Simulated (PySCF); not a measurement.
C2H7AlO, SMILES `C[Al](C)O`.

Level of theory: PBE0/def2-TZVP (PySCF), at a geometry from GFN2-xTB. No frequency check shows the geometry to be a minimum.

Cartesian coordinates (Å):

```
C1       1.7685   -0.8798   -0.0009
Al2      0.0002    0.0524    0.0048
C3      -1.7672   -0.8820   -0.0009
O4      -0.0017    1.6999   -0.0016
H5       2.4166   -0.5078    0.7973
H6       2.3072   -0.7058   -0.9364
H7       1.6844   -1.9603    0.1235
H8      -1.6817   -1.9624    0.1235
H9      -2.4157   -0.5108    0.7973
H10     -2.3061   -0.7088   -0.9364
H11     -0.0021    2.6458   -0.0075
```

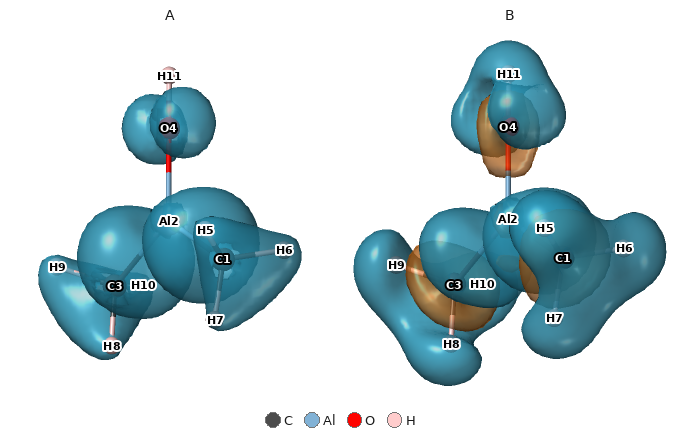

The Fukui function f⁻ from two separate SCF calculations and the density of the HOMO, at ±0.015 e/Å³ (light blue positive, orange negative).

Which panel is which, and how good is the frozen-orbital picture?

B is f⁻ (it has negative regions), A the HOMO density. The HOMO lies on C1 and C3 (27 % each), Al2 (17 %) and O4 (10 %); f⁻ (Hirshfeld-condensed) is largest on C1 and C3 (0.15 each), Al2 (0.15) and O4 (0.10); the vertical ionisation energy is 9.30 eV (the stability of the cation's solution wasn't checked). Relaxation shifts 26 % of the electron between atoms. The orbital energy is −7.29 eV.

The PySCF run took 100 s on 1 thread of Arm Neoverse N1, with other jobs on the host, peak memory 0.71 GiB.
